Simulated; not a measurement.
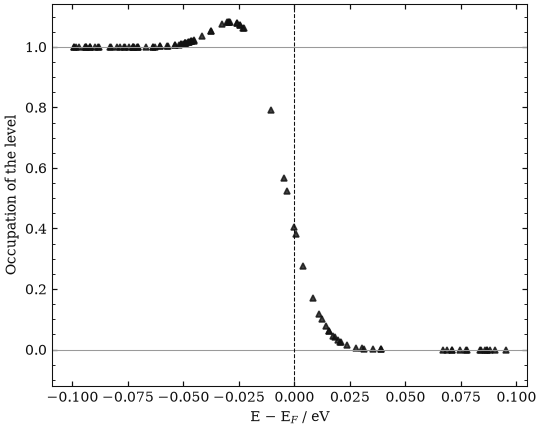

Occupations of the one-electron levels of the k mesh against their energy, from a run on ZrF6, space group Fm-3m (No. 225), 7 atoms in the cell, with the program.

> Name the smearing function and its width.

cold (Marzari-Vanderbilt) smearing with a width of 0.02 eV. The occupations overshoot 1 below the Fermi level (up to 1.08) but never turn negative, and they are not symmetric about it.

The run behind this (7 atoms in its input) took 71 s of wall time on one thread of Arm Neoverse V1. The host was shared, so the time is rough. The program was a development build.
